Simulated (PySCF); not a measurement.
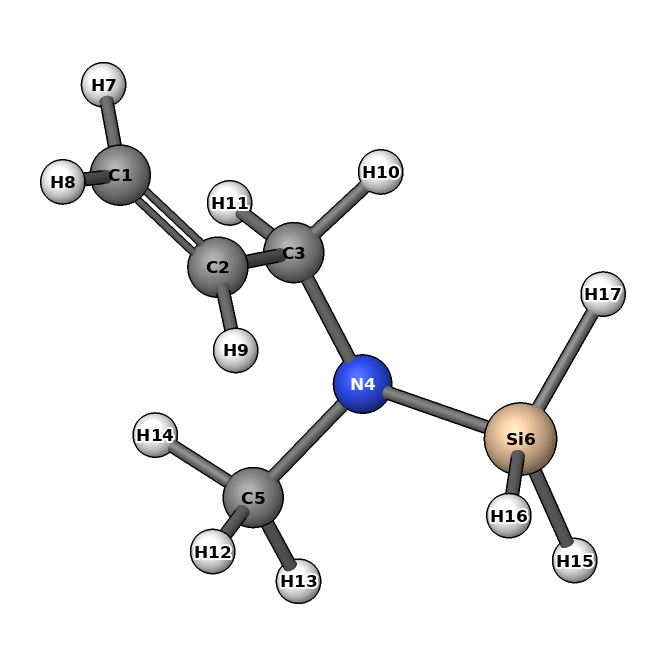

The questions are on isotropic NMR shieldings of the C atoms. Geometry: a frame of a GFN2-xTB molecular-dynamics simulation, not a minimum. Properties computed with GIAO PBE0/pcSseg-1 NMR shielding, non-relativistic, gas phase (PySCF 2.14.0).

Which C atom is the most shielded (lowest chemical shift)?

C5 (138.9 ppm).

Which C atom is the least shielded (highest chemical shift)?

C2 (32.8 ppm).

How wide is the range of C shifts?

106.1 ppm.

Give the isotropic NMR shieldings of the C atoms atom by atom.

| atom | σ (ppm) |
| --- | --- |
| C1 | 54.8 |
| C2 | 32.8 |
| C3 | 125.7 |
| C5 | 138.9 |

Run time: the PBE0/pcSseg-1 NMR shielding run behind this (17 atoms in its input) took 47 s of wall time on one thread (processor not recorded).
